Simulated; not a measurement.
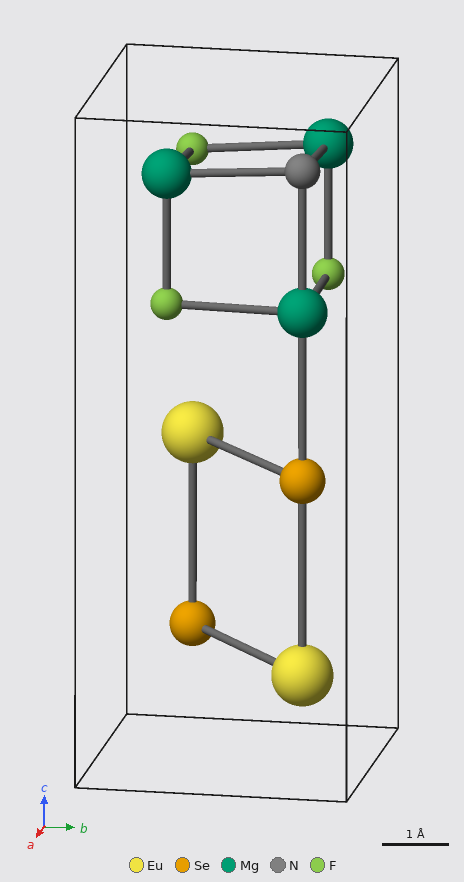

A ball-and-stick rendering, viewed slightly off an axis. Atoms at the boundary of the cell (the run's own, in a reduced setting) (the box) are drawn once for each face, edge or corner they touch.

```cif
data_structure
_symmetry_space_group_name_H-M 'P 1'
_symmetry_Int_Tables_number 1
_cell_length_a 4.2334
_cell_length_b 4.2393
_cell_length_c 10.6781
_cell_angle_alpha 90.017
_cell_angle_beta 90.059
_cell_angle_gamma 90.001
_cell_volume 191.63
loop_
_atom_site_label
_atom_site_type_symbol
_atom_site_fract_x
_atom_site_fract_y
_atom_site_fract_z
_atom_site_occupancy
Eu1 Eu 0.66561 0.77379 0.14738 1
Eu2 Eu 0.16512 0.27409 0.44466 1
Se1 Se 0.16544 0.27386 0.15969 1
Se2 Se 0.66505 0.77404 0.43755 1
Mg1 Mg 0.66568 0.27386 0.88580 1
Mg2 Mg 0.16554 0.77358 0.88608 1
Mg3 Mg 0.66526 0.77381 0.68864 1
N1 N 0.66558 0.77389 0.89972 1
F1 F 0.16510 0.77365 0.69191 1
F2 F 0.66513 0.27387 0.69175 1
F3 F 0.16561 0.27389 0.86787 1
```

The calculation: DFT, PAW plane waves, PBE, with an energy cutoff of 420 eV, k-points about 0.38 Å⁻¹ apart, Fermi-Dirac smearing of 0.1 eV, collinear spins.

Question: Which sites are magnetic, and in what arrangement?

Answer: In the lowest state found: ferromagnetic (within this cell). Site moments: 2 Eu +6.6 to +6.8 μB. The net spin moment of the whole cell is 14.0 μB, including what lies between the atoms and on sites without an arrow.

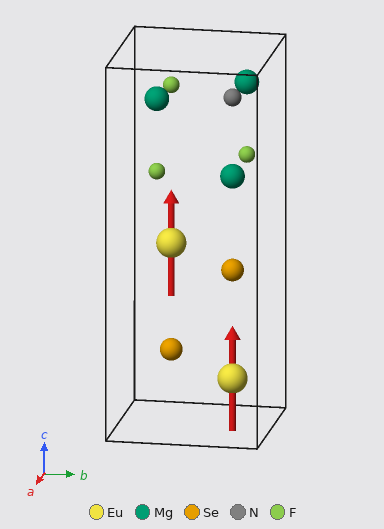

Arrows are the site magnetic moments above 0.25 μB (those induced on non-metal atoms are left out); longer means larger, and red and blue are up and down (without spin-orbit coupling the axis itself is arbitrary).

Origin of the cell: a stack of two materials, with the atoms shaken. This is the structure after a relaxation with DFT, PAW plane waves, PBE.

Cost: the run behind this (11 atoms in its input) needed 5.4 min of wall time on 2 threads of Intel Xeon 6975P-C (Granite Rapids), with a peak memory of 0.83 GiB. The command was `dft run input.yaml --threads 2 --pin off --max-ram 4096MiB --backend cpu --events-out ev --progress --plain --runs-dir out`. The host was shared, so the time is rough. The program was a development build.
